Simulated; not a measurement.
**C4H4CuN3S (charge +1, doublet): density, localisation and related maps**

Input file:

```
crystal:
  periodic: [false, false, false]
  atoms:
    - {symbol: Cu, position_ang: [0.001399, 0.005323, -1.595676]}
    - {symbol: C, position_ang: [-0.001191, -0.001427, 0.305484]}
    - {symbol: N, position_ang: [0.654790, 0.839123, 1.158182]}
    - {symbol: C, position_ang: [0.420313, 0.535335, 2.480782]}
    - {symbol: C, position_ang: [-0.427561, -0.552769, 2.476174]}
    - {symbol: N, position_ang: [-0.659029, -0.847706, 1.151035]}
    - {symbol: H, position_ang: [1.251367, 1.605654, 0.837831]}
    - {symbol: H, position_ang: [0.858639, 1.096352, 3.312235]}
    - {symbol: H, position_ang: [-0.867772, -1.119342, 3.302849]}
    - {symbol: H, position_ang: [-1.254868, -1.612081, 0.824218]}
    - {symbol: N, position_ang: [0.004765, 0.012083, -3.415254]}
    - {symbol: C, position_ang: [0.007686, 0.016618, -4.614803]}
    - {symbol: S, position_ang: [0.011450, 0.022819, -6.223058]}
basis:
  gaussian: {orbitals: def2-TZVP, initial_orbitals: start.molden}
total_charge: 1
magnetization: {spin_polarized: true, initial_magnetization: 1}
hamiltonian: {xc: pbe0, dispersion: d4}
scf: {omitted_lower_state_checks: [starts]}
output: {orbitals: {seedname: orbitals}}
```

Command:

```sh
dft run in.yaml --threads 4 --pin off --events-out ev --progress --plain --max-ram 4787MiB
```

Geometry: PBE-D4/def2-SVP.

Computed with UKS PBE0-D4/def2-TZVP.

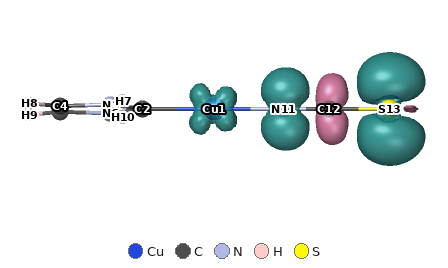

Figure 1. Isosurfaces of the spin density at +0.03 (teal) and −0.03 e/Å³ (pink), seen from one side.

Which atoms carry the spin?

Answer. The unpaired spin (1 electron) lies mostly on S13 (about 0.6), N11 (about 0.3) and Cu1 (about 0.1), in electrons by Hirshfeld's partition, with opposite, polarisation-induced spin on C12.

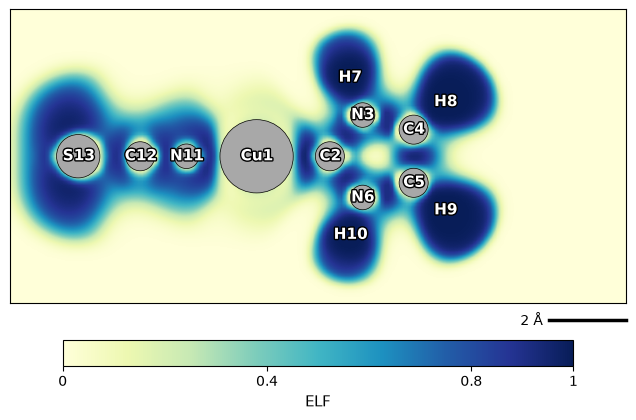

Figure 2. Electron localisation function on the molecular plane. Grey discs cover the atomic cores.

Describe what can be read from this map.

Answer. The section cuts through Cu, C, N, H and S sites. C–N (1.20 Å): the ELF peaks at about 0.85 between the atoms (a multiple bond). C–C (1.38 Å): the ELF peaks at about 0.95 between the atoms (localised, covalent bonding). C–S (1.61 Å): the ELF peaks at about 0.90 between the atoms, as expected for localised, covalent bonding. Cu–N (1.82 Å): the ELF peaks at about 0.90 in the valence shell of N, 0.6 Å from its nucleus, and is about 0.20 at the midpoint. C–Cu (1.90 Å): the ELF peaks at about 0.95 in the valence shell of C, 0.7 Å from its nucleus, and is about 0.35 at the midpoint. The ELF also peaks beside S13, away from the bonds: non-bonding electrons, paired or unpaired.

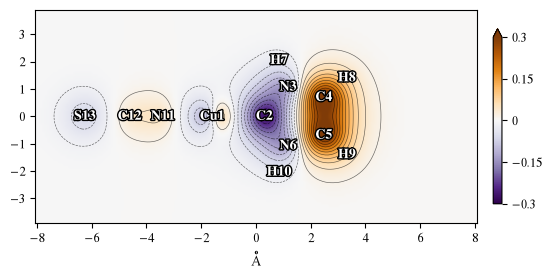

Figure 3. The HOMO (α) on a plane 0.8 Å above the molecular plane (values in Å⁻³ᐟ²; the overall sign is arbitrary).

Describe this orbital and give its energy.

Answer. Its weight (Hirshfeld) is mainly on C4 (about 25 %), C5 (about 25 %), C2 (about 15 %), Cu1 (about 10 %), N3 (about 5 %) and N6 (about 5 %); it changes sign across the molecular plane (π type); π-bonding across Cu1–C2 and C4–C5. Its energy is −11.15 eV.

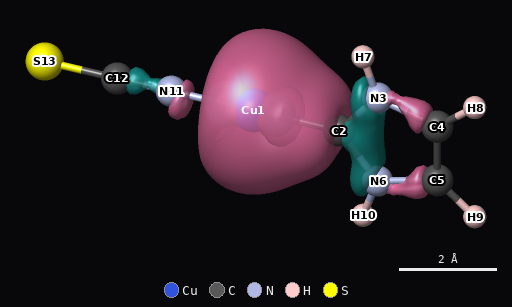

Figure 4. The HOMO−1 (α) at ±0.08 Å⁻³ᐟ² (teal and pink are the two phases), seen at an oblique angle.

What is the character of this orbital?

Answer. It lies mainly on Cu1 (about 85 %) and C2 (about 10 %). Its energy is −11.74 eV.

Timing: the PBE0-D4/def2-TZVP single point behind this (13 atoms in its input) took 12 s of wall time on 4 threads of AMD EPYC 9B45. The host was shared, so the time is rough. The program was a development build.
